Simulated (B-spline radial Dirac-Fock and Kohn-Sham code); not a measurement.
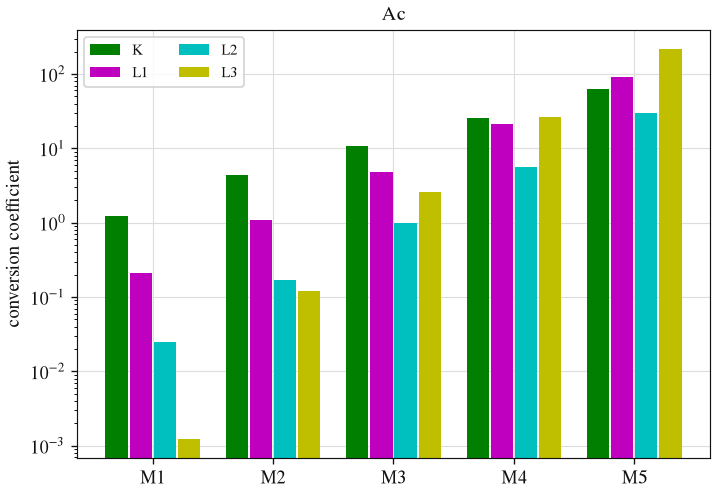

Internal conversion coefficients by shell for magnetic multipoles at a transition energy of 234 keV (K and L shells). System: actinium (Z = 89). Computed with a radial B-spline solver: a Dirac–Hartree–Slater potential of the neutral atom, no hole, surface-current nucleus.

Q: Which of the shells shown converts most for M4?

A: L3, with α = 26.6 out of 78.9 for those shown.

Q: What are the L1 : L2 : L3 ratios for M4?

A: 0.788 : 0.210 : 1.
